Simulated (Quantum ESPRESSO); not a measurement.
# Electron bands of P

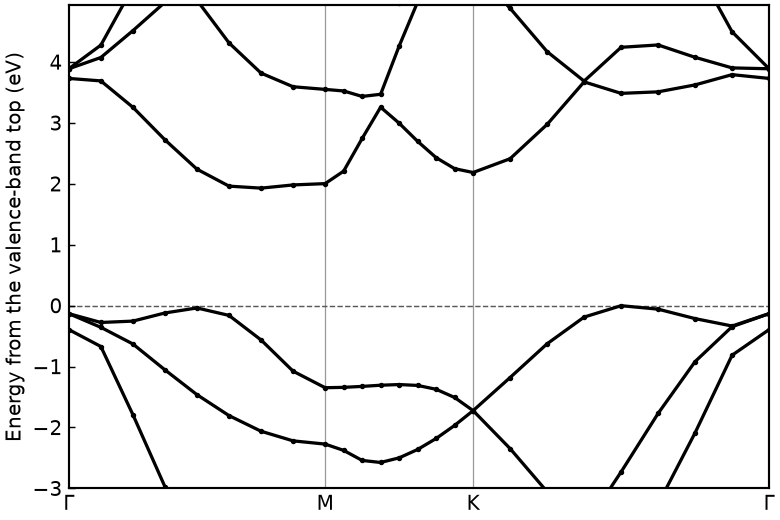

A single layer of P with a hexagonal cell, 1.2 Å from its lowest to its highest nuclei, a = 3.283 Å in the plane. The plot shows bands computed with PBE in Quantum ESPRESSO (a plane-wave cutoff of 490 eV). Dots are the computed points. Zero is the top of the valence band.

Along this path the valence-band top lies between K and Γ (about 50 % of the way from K) and the conduction-band bottom between M and Γ (about 25 % of the way from M). The gap between them is 1.93 eV and indirect; the smallest vertical gap is 2.12 eV, between M and Γ (about 37 % of the way from M). Gaps from PBE tend to fall short of measured ones, often by a third or more.

Measured cost of this study's runs, whether or not they are used above (Quantum ESPRESSO's pw.x, PBE, P, 2 atoms, cutoff 36 Ry), all on 4 MPI ranks of Arm Neoverse V1, shared host:

| run | k-mesh | wall time |
| --- | --- | --- |
| SCF | 12×12×1 | 3.7 s |
| bands at fixed density | – | 2.5 s |

Each time is that of one step. Some steps read the files of earlier runs, which need not all be listed here.

[This study's Quantum ESPRESSO runs used version 7.5.]
